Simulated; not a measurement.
# Al(100) / 4.5 Å vacuum / Pt(100): current against voltage

Do two unlike metals across vacuum rectify? Test case: Al(100) / 4.5 Å vacuum / Pt(100).

Method: plane-wave DFT, PBE, PAW files; density and current solved under bias between two reservoirs (Landauer), atoms on ideal sites.

**1. The structure**

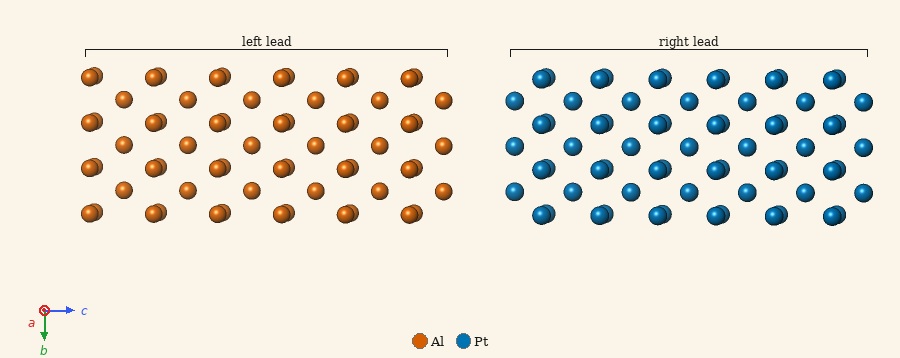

The starting structure, seen from the side, with the c axis across the page (aluminium orange, platinum blue). 1×3×1 cells are drawn. Some periodic images of atoms are drawn too.

The cell holds 25 atoms: 12 Al and 13 Pt. Cell: a = 2.862 Å, b = 2.862 Å, c = 62.851 Å, α = 90.0°, β = 90.0°, γ = 90.0°. It derives from Al and Pt. Regions: left lead, 12 atoms (12 Al); right lead, 13 atoms (13 Pt). Vacuum lies along c.

**2. Under bias**

The density is solved on a 7×7 mesh with one point along the slab's normal, since vacuum closes the cell; the transmission takes a finer 14×14 mesh, because tunnelling weighs small parts of the zone. The current is taken at 300 K, and the energy step of 0.036 eV resolves that Fermi function; the density is filled with the wider smearing of 0.1 eV, which the coarser mesh needs. The outer part of each lead acts as a reservoir. Both signs of the bias are run because the two electrodes differ.

Input file input.yaml:

```yaml
crystal:
  lattice:
    - [2.862347037, 0.0, 0.0]
    - [0.0, 2.862347037, 0.0]
    - [0.0, 0.0, 62.8506455727]
  atoms:
    - { symbol: Al, position: [0.0, 0.0, 0.1113751488] }
    - { symbol: Al, position: [0.5, 0.5, 0.1435782388] }
    - { symbol: Al, position: [0.0, 0.0, 0.1757813289] }
    - { symbol: Al, position: [0.5, 0.5, 0.2079844189] }
    - { symbol: Al, position: [0.0, 0.0, 0.240187509] }
    - { symbol: Al, position: [0.5, 0.5, 0.2723905991] }
    - { symbol: Al, position: [0.0, 0.0, 0.3045936891] }
    - { symbol: Al, position: [0.5, 0.5, 0.3367967792] }
    - { symbol: Al, position: [0.0, 0.0, 0.3689998693] }
    - { symbol: Al, position: [0.5, 0.5, 0.4012029593] }
    - { symbol: Al, position: [0.0, 0.0, 0.4334060494] }
    - { symbol: Al, position: [0.5, 0.5, 0.4656091395] }
    - { symbol: Pt, position: [0.5, 0.5, 0.5372074494] }
    - { symbol: Pt, position: [0.0, 0.0, 0.5664922329] }
    - { symbol: Pt, position: [0.5, 0.5, 0.5957770164] }
    - { symbol: Pt, position: [0.0, 0.0, 0.6250617998] }
    - { symbol: Pt, position: [0.5, 0.5, 0.6543465833] }
    - { symbol: Pt, position: [0.0, 0.0, 0.6836313668] }
    - { symbol: Pt, position: [0.5, 0.5, 0.7129161503] }
    - { symbol: Pt, position: [0.0, 0.0, 0.7422009338] }
    - { symbol: Pt, position: [0.5, 0.5, 0.7714857173] }
    - { symbol: Pt, position: [0.0, 0.0, 0.8007705008] }
    - { symbol: Pt, position: [0.5, 0.5, 0.8300552843] }
    - { symbol: Pt, position: [0.0, 0.0, 0.8593400678] }
    - { symbol: Pt, position: [0.5, 0.5, 0.8886248512] }
kpoints:
  mp_grid: { grid: [7, 7, 1] }
hamiltonian:
  xc: pbe
scf:
  occupations: { method: fermi_dirac, width: 0.1 }
  max_iter: 80
output:
  current_voltage:
    leads: [[5, 7], [17, 19]]
    bias: [0.3, -0.3, 0.6, -0.6]
    kmesh: [14, 14]
    de: 0.036
    electrode_ends: [11, 12]
  write_potential: true
  write_density: true
  volumetric_format: npy
  elf: true
```

The run is started by

```bash
> dft run input.yaml --threads 4 --pin off --max-ram 15360MiB --backend cpu --events-out ev --progress --plain --runs-dir out
```

Numbers of over 12 decimals in the logs are rounded to 6 here.

What it wrote:

```text
Engine: dft, aarch64-unknown-linux-gnu
Pseudopotentials: kind: paw
Pseudopotential: Al, paw, valence charge 3, recommended cutoff 420 eV (normal), Al.paw
Pseudopotential: Pt, paw, valence charge 18, recommended cutoff 420 eV (normal), Pt.paw
Functional definition: PBE
  parameter kappa = 0.804
  parameter beta = 0.066725
  exchange = pbe_x(kappa = kappa, mu = beta*pi^2/3)
  correlation = pbe_c(beta = beta)
Crystal: 25 atoms, lattice volume = 514.937 Å³
Basis set: ecut = 420 eV, 10079 PW (Γ)
Bands: 162, of which v1, the nominal top of the filled ones, is band 135 counted from 1 (134 counted from 0)
Symmetry: 8 space group operations
Space group: P4mm (ITA 99), of the structure as read, at distance tolerance 8.0e-5 Å
k-points: 10 of 49
Non-local potential: Al, projectors of the file, l = 0: 2, l = 1: 2, l = 2: 1
Non-local potential: Pt, projectors of the file, l = 0: 3, l = 1: 2, l = 2: 2, l = 3: 1
PAW form: soft (Blöchl's): semilocal exchange-correlation on the pseudo side does not see the compensation charge
PAW one-centre angular grid: Al, 110 points (default); XC on 64 Gauss nodes
PAW one-centre angular grid: Pt, 590 points (default); XC on 64 Gauss nodes
Initial density: superposition of atomic densities (neutral atoms: chi_scale 0, normalization atom), corrected by the library's trained network
Initial wavefunctions: pseudopotential atomic-orbital guess
Functional: x = pbe(κ = 0.804, μ = 0.219515), c = pbe(β = 0.066725)
SCF iter   1: F=—  HF=-169247.453039 eV  |F-HF|=—  |Δ(HF+E_count)|=         —  Δρ=1.72e-2  dr2=3.36e2  ethr=1.77e-3  ⟨swp⟩=7.0  Hψ=6567  notcnv=0  defer=27
preconditioner: auto → LDOS  [metal: Δε(μ)=0.001 eV  Ē_g=6.249 eV  σ=0.100 eV  W_gap=0.00  n_scr=132 (ndim 8)  ℏωp=21.1 eV  f_vac=0.190  D(μ)=21.18/eV (n_scr^D=186)  β→1.0]
SCF iter   2: F=—  HF=-169246.599290 eV  |F-HF|=—  |Δ(HF+E_count)|=   8.54e-1  Δρ=6.16e-3  dr2=1.06e1  ethr=1.77e-3  ⟨swp⟩=1.5  Hψ=1890  notcnv=0  defer=36
SCF iter   3: F=—  HF=-169246.572060 eV  |F-HF|=—  |Δ(HF+E_count)|=   2.72e-2  Δρ=1.47e-3  dr2=1.93e-1  ethr=1.77e-3  ⟨swp⟩=1.4  Hψ=1739  notcnv=0  defer=36
SCF iter   4: F=—  HF=-169246.570658 eV  |F-HF|=—  |Δ(HF+E_count)|=   1.40e-3  Δρ=7.55e-4  dr2=3.25e-2  ethr=7.16e-5  ⟨swp⟩=2.0  Hψ=2095  notcnv=0  defer=42
SCF iter   5: F=—  HF=-169246.569028 eV  |F-HF|=—  |Δ(HF+E_count)|=   1.63e-3  Δρ=1.76e-4  dr2=2.06e-3  ethr=1.21e-5  ⟨swp⟩=2.0  Hψ=2106  notcnv=0  defer=41
SCF iter   6: F=—  HF=-169246.569012 eV  |F-HF|=—  |Δ(HF+E_count)|=   1.60e-5  Δρ=7.36e-5  dr2=9.87e-5  ethr=7.64e-7  ⟨swp⟩=2.0  Hψ=2218  notcnv=0  defer=41
SCF iter   7: F=—  HF=-169246.569018 eV  |F-HF|=—  |Δ(HF+E_count)|=   6.44e-6  Δρ=2.61e-5  dr2=2.24e-5  ethr=3.65e-8  ⟨swp⟩=2.0  Hψ=2344  notcnv=0  defer=38
SCF iter   8: F=—  HF=-169246.569018 eV  |F-HF|=—  |Δ(HF+E_count)|=   2.31e-7  Δρ=1.19e-5  dr2=3.31e-6  ethr=8.31e-9  ⟨swp⟩=1.8  Hψ=1913  notcnv=0  defer=38
SCF iter   9: F=—  HF=-169246.569018 eV  |F-HF|=—  |Δ(HF+E_count)|=   2.75e-7  Δρ=4.09e-6  dr2=2.01e-7  ethr=1.23e-9  ⟨swp⟩=2.0  Hψ=2269  notcnv=0  defer=38
SCF iter  10: F=-169246.569018 eV  HF=-169246.569018 eV  |F-HF|=5.01e-8  |Δ(HF+E_count)|=   1.22e-8  Δρ=1.87e-6  dr2=5.98e-8  ethr=3.70e-11  ⟨swp⟩=13.8  Hψ=5236  notcnv=0
SCF 1 converged in 10 iterations: F = -169246.569018 eV  dr2 = 5.98e-8
  greatest PAW one-centre occupation: 1.000 electrons in one spin orbital (limit 2), on the Pt atom at site 22 (counted from 0), in its partial waves of l = 0
bias +0 V, iteration  1: dr2 4.86e-1 eV, mean Fermi level 10.8381 eV
bias +0 V, iteration  2: dr2 3.10e-3 eV, mean Fermi level 10.8315 eV
bias +0 V, iteration  3: dr2 6.60e-4 eV, mean Fermi level 10.8322 eV
bias +0 V, iteration  4: dr2 1.40e-4 eV, mean Fermi level 10.8319 eV
bias +0 V, iteration  5: dr2 1.12e-5 eV, mean Fermi level 10.8318 eV
bias +0 V, iteration  6: dr2 7.01e-7 eV, mean Fermi level 10.8318 eV
bias +0 V, iteration  7: dr2 2.77e-7 eV, mean Fermi level 10.8318 eV
bias +0 V, iteration  8: dr2 4.81e-8 eV, mean Fermi level 10.8318 eV
bias +0.3 V, iteration  1: dr2 1.01e2 eV, mean Fermi level 10.9214 eV
bias +0.3 V, iteration  2: dr2 4.61e0 eV, mean Fermi level 10.8499 eV
bias +0.3 V, iteration  3: dr2 1.30e-1 eV, mean Fermi level 10.8391 eV
bias +0.3 V, iteration  4: dr2 5.90e-3 eV, mean Fermi level 10.8340 eV
bias +0.3 V, iteration  5: dr2 8.37e-6 eV, mean Fermi level 10.8331 eV
bias +0.3 V, iteration  6: dr2 1.28e-5 eV, mean Fermi level 10.8331 eV
bias +0.3 V, iteration  7: dr2 1.59e-5 eV, mean Fermi level 10.8335 eV
bias +0.3 V, iteration  8: dr2 6.27e-6 eV, mean Fermi level 10.8335 eV
bias +0.3 V, iteration  9: dr2 2.56e-7 eV, mean Fermi level 10.8333 eV
bias +0.3 V, iteration 10: dr2 2.10e-8 eV, mean Fermi level 10.8333 eV
bias -0.3 V, iteration  1: dr2 6.61e-2 eV, mean Fermi level 10.8306 eV
bias -0.3 V, iteration  2: dr2 8.14e-3 eV, mean Fermi level 10.8295 eV
bias -0.3 V, iteration  3: dr2 2.75e-4 eV, mean Fermi level 10.8293 eV
bias -0.3 V, iteration  4: dr2 5.90e-6 eV, mean Fermi level 10.8292 eV
bias -0.3 V, iteration  5: dr2 1.19e-6 eV, mean Fermi level 10.8292 eV
bias -0.3 V, iteration  6: dr2 9.39e-8 eV, mean Fermi level 10.8292 eV
[...]
bias -0.6 V, iteration  2: dr2 7.76e-2 eV, mean Fermi level 10.8285 eV
bias -0.6 V, iteration  3: dr2 4.61e-3 eV, mean Fermi level 10.8276 eV
bias -0.6 V, iteration  4: dr2 1.86e-4 eV, mean Fermi level 10.8271 eV
bias -0.6 V, iteration  5: dr2 6.49e-6 eV, mean Fermi level 10.8269 eV
bias -0.6 V, iteration  6: dr2 9.31e-7 eV, mean Fermi level 10.8270 eV
bias -0.6 V, iteration  7: dr2 9.57e-7 eV, mean Fermi level 10.8269 eV
bias -0.6 V, iteration  8: dr2 2.13e-7 eV, mean Fermi level 10.8269 eV
bias -0.6 V, iteration  9: dr2 9.89e-9 eV, mean Fermi level 10.8269 eV
transmission: 134 of 1332 steps passed
transmission: 271 of 1332 steps passed
[...]
transmission: 1332 of 1332 steps passed
WARN: The output density's exchange-correlation potential varies sharply where the density is thin. Do not read a vacuum level from v_tot or v_xc, or from such a field of the output density. On a cell that repeats whose density bears no net charge and no dipole along the vacuum's axis use v_es (v_loc + v_h of the components); under efield.dipole_correction with no amplitude use v_es + v_field, which holds any externa [...]
SCF converged after 10 iterations
Free energy (F): -169246.569018 eV
Harris-Foulkes:  -169246.569018 eV  (|F-HF|=5.01e-8)
Internal energy: -169245.787885 eV  (E = F + TS)
E sigma→0 (E₀):  -169246.178452 eV
Entropy (-TS):   -0.781133 eV (-31.245 meV/atom)
Fermi energy:    10.835876 eV
--- Per-component energies (eV) ---
  E_band       = -4340.936224
  E_kinetic    = 8561.804275
  E_local      = -1888299.604612  (includes V_loc(G=0)·N_el)
  E_nonlocal   = 2724.680491
  E_hartree    = 940374.006261
  E_xc         = -3876.942168
  E_vxc        = -4280.264826  (∫ρ·V_xc dr)
  E_paw        = -128510.932498  (= ΣΔE_a)
  E_vpaw       = -3795.482541  (= ΣTr[D̂ρ^β])
  E_aug_tail   = 0.002628  (compensation charges beyond the density's cutoff)
  E_ewald      = 899781.197738
  E_smearing   = -0.781133  (= −TS)
  E_closure    = -0.000000  (closes the sum)
  Σ components = -169246.569018   (vs F -169246.569018, Δ=0.00e0)
--- Band table (eV; the first three rows and the last of 10) ---
  k-point 0: bands = [... 131 lower, 10.5419, 10.7226, 10.7262, 10.7262, 10.8345, 10.8628, 11.0813, 11.0813, ... 23 higher]
  k-point 1: bands = [... 131 lower, 10.4298, 10.5993, 10.6031, 10.8023, 10.9486, 11.0046, 11.1378, 11.1468, ... 23 higher]
  k-point 2: bands = [... 131 lower, 10.0475, 10.0778, 10.4258, 10.4873, 10.5331, 10.6362, 10.7582, 10.8103, ... 23 higher]
  k-point 9: bands = [... 131 lower, 10.7702, 10.8517, 10.8670, 10.9171, 11.0994, 11.2875, 11.3002, 11.4262, ... 23 higher]
--- Current–voltage curve ---
  leads      : [5, 7] from 7.00 to 29.26 and [17, 19] from 33.76 to 55.85 Å, reservoirs outside 21.17 and 41.80
  electrodes : end at 29.26 and 33.76 Å
  density    : 205 bands, filled at a thermal energy of 1.000e-1 eV; current at 300 K
  bias (V)   current (A)   every other point   every other energy   edges, levels   drop (V)   electrons moved   misfit (meV)   iterations
        +0      0.0000e0            0.0000e0             0.0000e0        0.0000e0     +0.000            0.00e0           52.4   8
      +0.3     1.7817e-6           1.4843e-6            1.7695e-6       2.5512e-9     +0.286           6.24e-3           50.6   10
      -0.3    -2.3961e-6          -2.7578e-6           -2.4025e-6       2.2528e-8     -0.272          -5.58e-3           53.3   6
      +0.6     3.6379e-6           2.7903e-6            3.6366e-6       1.0077e-8     +0.576           1.27e-2           47.7   7
      -0.6    -5.4346e-6          -6.3388e-6           -5.4281e-6       7.3859e-9     -0.537          -1.04e-2           56.4   9
  At 0 V the conductance is 5.8835e-6 S, 7.1811e13 S/m².
```

The job ended after 10 min (4 threads of Arm Neoverse V2, shared host; peak memory 2.8 GiB).

This step gave:

```
free energy                               : -169246.5690 eV
energy at zero smearing                   : -169246.1785 eV
Fermi energy                              : 10.84 eV
conductance at 0 V                        : 7.18e13 S/m²
conductance at 0 V per cell               : 0.07593 G₀
current at 0.3 V                          : 1.78e-6 A
voltage drop at 0.3 V                     : 0.2860 V
current at -0.3 V                         : -2.40e-6 A
voltage drop at -0.3 V                    : -0.2719 V
current at 0.6 V                          : 3.64e-6 A
voltage drop at 0.6 V                     : 0.5761 V
current at -0.6 V                         : -5.43e-6 A
voltage drop at -0.6 V                    : -0.5367 V
cell area                                 : 8.193 Å²
I/V at the lowest positive bias, per cell : 0.07665 G₀
```

Cell area 8.193 Å². Current through one cell, I against bias:

```csv
bias (V),"current through one cell, I (μA)"
-0.600,-5.43
-0.300,-2.40
0.000,0
0.300,1.78
0.600,3.64
```

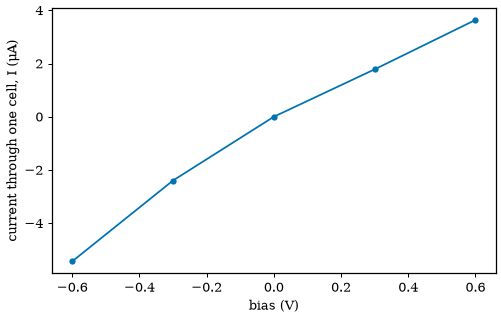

Current through one cell, I against bias.

Curves for up to five of the biases; the window between the two Fermi levels is ±V/2. Transmission per spin, zone mean against energy, zero at the mean Fermi level; read off at these points:

```csv
energy (eV),0 V,0.3 V,-0.3 V,0.6 V,-0.6 V
-0.576,-,-,-,0.102,0.110
-0.432,-,0.0824,0.109,0.0720,0.0907
-0.288,0.0946,0.116,0.0992,0.0687,0.0987
-0.180,0.112,0.0829,0.104,0.0887,0.102
-0.144,0.0983,0.0718,0.0923,0.101,0.0983
-0.072,0.109,0.0721,0.0960,0.0732,0.115
0.000,0.0728,0.0891,0.0944,0.0682,0.124
0.144,0.0781,0.0686,0.129,0.0834,0.112
0.252,0.119,0.0771,0.0939,0.0635,0.121
0.288,0.115,0.0838,0.0940,0.0671,0.121
0.432,-,0.0959,0.113,0.0851,0.0885
0.576,-,-,-,0.0969,0.0966
```

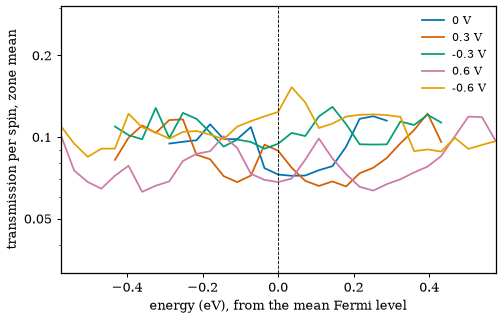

Transmission per spin, zone mean, plotted against energy.

Table of open channels of the leads at 0 V, zone mean by energy, zero at the Fermi level:

```
energy (eV)  channels left  channels right
     -0.288           1.62            2.65
     -0.252           1.54            2.65
     -0.216           1.56            2.55
     -0.180           1.60            2.55
     -0.144           1.60            2.35
     -0.108           1.62            2.39
     -0.072           1.66            2.21
     -0.036           1.66            2.07
      0.000           1.62            1.97
      0.036           1.58            1.84
      0.072           1.62            1.76
      0.108           1.70            1.76
      0.144           1.68            1.62
      0.180           1.67            1.58
      0.216           1.67            1.54
      0.252           1.63            1.58
      0.288           1.63            1.60
```

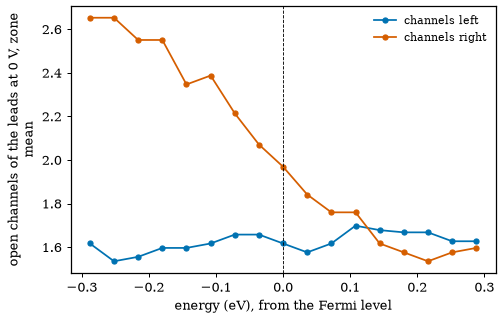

Open channels of the leads at 0 V, zone mean, plotted against energy.

Table of Hartree potential energy less that at 0 V, planar mean by z:

```
z (Å)  0.3 V (eV)  -0.3 V (eV)  0.6 V (eV)  -0.6 V (eV)
    0     0.00248      -0.0103     0.00387      -0.0221
    5       0.137       -0.145       0.275       -0.293
   10       0.149       -0.146       0.300       -0.293
   15       0.147       -0.149       0.296       -0.297
   20       0.142       -0.131       0.286       -0.260
   25       0.140       -0.130       0.283       -0.256
   30       0.137       -0.123       0.276       -0.233
   35      -0.141        0.137      -0.285        0.268
   40      -0.144        0.140      -0.289        0.275
   45      -0.146        0.143      -0.294        0.285
   50      -0.148        0.146      -0.296        0.292
   55      -0.148        0.147      -0.297        0.295
   60     -0.0763       0.0714      -0.155        0.143
```

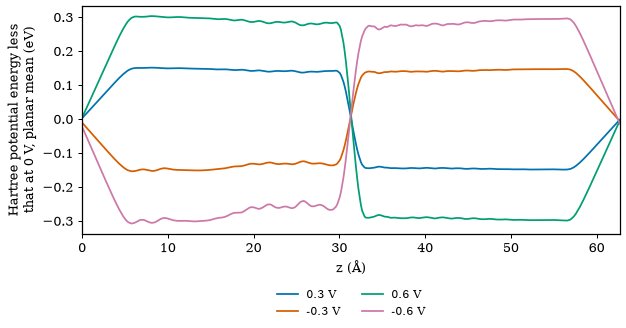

Hartree potential energy less that at 0 V, planar mean against z.

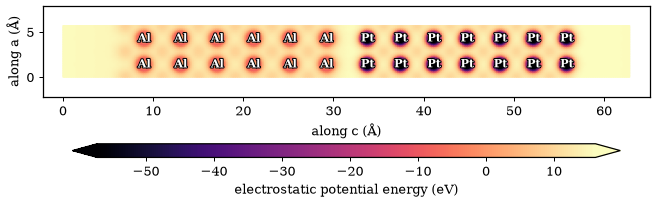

Electrostatic potential energy in the ca plane at fractional y = 0.500, with atoms of Al and Pt within 0.2 Å of it. With pseudopotentials it is smooth inside the atoms' cores, unlike the true potential.

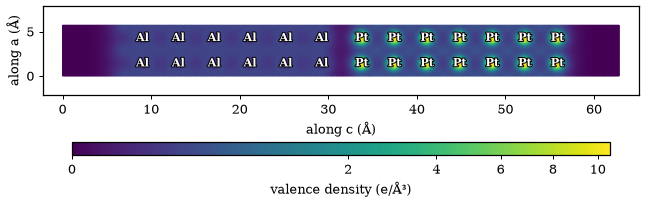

Valence density in the ca plane at fractional y = 0.500, with atoms of Al and Pt within 0.2 Å of it. It is the smooth field of the valence electrons, not physical close to the nuclei. The colour scale is stretched toward low values.

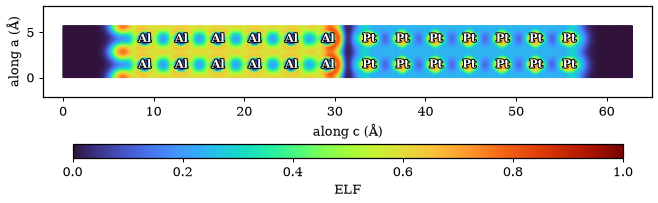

ELF in the ca plane at fractional y = 0.500, with atoms of Al and Pt within 0.2 Å of it. It is the smooth field of the valence electrons, not physical close to the nuclei.

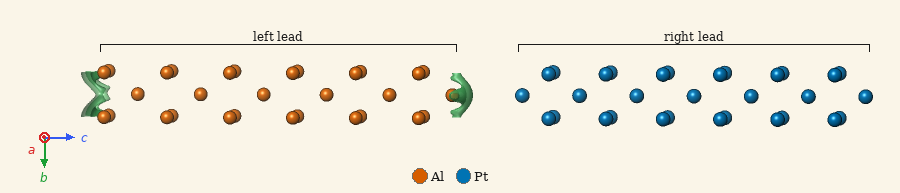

Surface of ELF = 0.75.

The biased cycles converged, and the potential of a lead differs from one period to the next by at most 56 meV, more than the few hundredths of an eV wanted.

By hand: at 0.6 V the transmission averages 0.0784 per spin between −V/2 and V/2, so I ≈ G0 T V = 7.748×10⁻⁵ S × 0.0784 × 0.6 V = 3.6e-6 A, against 3.6e-6 A from the program's sum.

**3. Differences of the sweep**

This step: plane-wave DFT, PBE, PAW files; density and current solved under bias between two reservoirs (Landauer), differences of the sweep.

dI/dV by differences against bias:

```csv
bias (V),dI/dV by differences (G0 a cell)
-0.450,0.131
-0.150,0.103
0.150,0.0767
0.450,0.0799
```

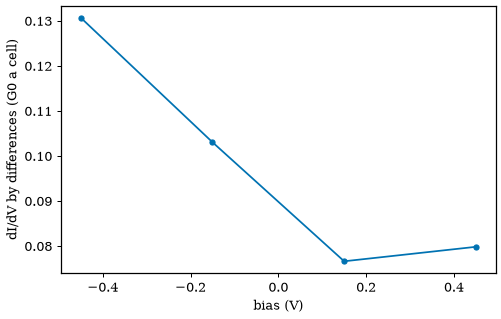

dI/dV by differences against bias.

Rectification, by row:

```csv
|V| (V),I(+V) / |I(-V)|
0.3,0.7436
0.6,0.6694
```

**4. Outcome**

| Property | Result |
| --- | --- |
| conductance at 0 V | 7.2e13 S/m² |
| current density at -0.6 V | -6.63e13 A/m² |
| current density at -0.3 V | -2.92e13 A/m² |
| current density at 0.3 V | 2.17e13 A/m² |
| current density at 0.6 V | 4.44e13 A/m² |
| voltage drop at 0.6 V | 0.576 V |

The junction passes 4.4e13 A/m² at 0.6 V and has a conductance of 7.2e13 S/m² at 0 V. With 0.076 G0 per surface cell the junction lies between tunnelling and contact. 96.0 % of the bias falls between the cuts in the two leads at 0.6 V, the rest at the reservoirs. From 0.3 to 0.6 V in size, I/V changes by a factor of 1.0 on the positive branch (near linear) and 1.1 on the negative one (near linear). At ±0.6 V the current is 1.5 times larger when the upper lead has the higher Fermi level, and the half mesh gives the same sense (2.3). The leads' potential fails to repeat by up to 56 meV, more than the few hundredths of an eV wanted. On every other k-point the current differs by up to 23 % (at 0.6 V), so the mesh isn't converged. Spin-orbit coupling is left out, which matters for Pt. Pt(100) is stretched by 3.2 % in plane to fit Al(100), at its own atomic volume.

[Logs are printed without paths, hosts, clocks, repeated set-up lines and the standing remarks that a program may print on its own settings, such as how far it seeks lower states.]

[Hosts, paths, dates, database ids (printed as entryN), source tags and the programs' standing remarks are cut or masked in the printed files.]
